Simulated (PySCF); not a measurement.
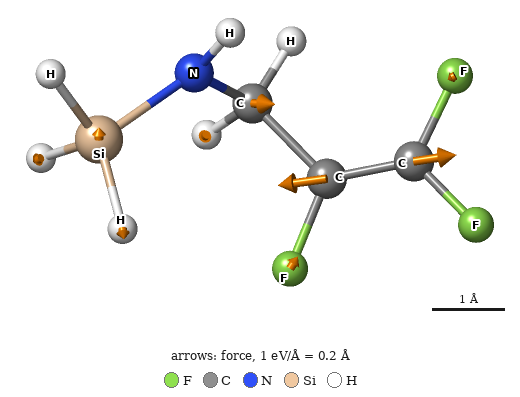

Starting geometry of C3H6F3NSi with the computed forces as orange arrows. Style: ball-and-stick. Shown at a tilt.

The start comes from GFN2-xTB. Its atoms were then displaced at random by about 0.01 Å.

Level of theory: PySCF, PBE0-D3(BJ)/def2-SVP geometry optimisation, gas phase. 

**What follows when this structure is relaxed?**

It isn't relaxed: the largest force vector, on a C atom, is 3.60 eV/Å. The final displacements have little in common with the starting forces (cosine between the two patterns 0.05). The energy falls by 21.0 kJ/mol in 13 geometry steps. The atom that moves furthest after the best rigid fit is an H atom (0.48 Å). By element the largest moves are H 0.48 Å, F 0.43 Å, C 0.22 Å, N 0.12 Å, Si 0.09 Å. Near-neighbour distances that change, for instance: C–C 1.536 → 1.492 Å, H–Si 1.455 → 1.499 Å, C–C 1.296 → 1.332 Å, C–H 1.079 → 1.105 Å. Among the angles between lasting bonds that change: N–Si–H 103.5° → 108.1°, H–C–H 110.4° → 106.3°, H–Si–H 109.8° → 107.3°.

Run time: the PBE0-D3(BJ)/def2-SVP geometry optimisation behind this (14 atoms in its input) took 3.6 min of wall time on one thread of Arm Neoverse N1, with a peak memory of 0.59 GiB. The host was shared with other jobs.
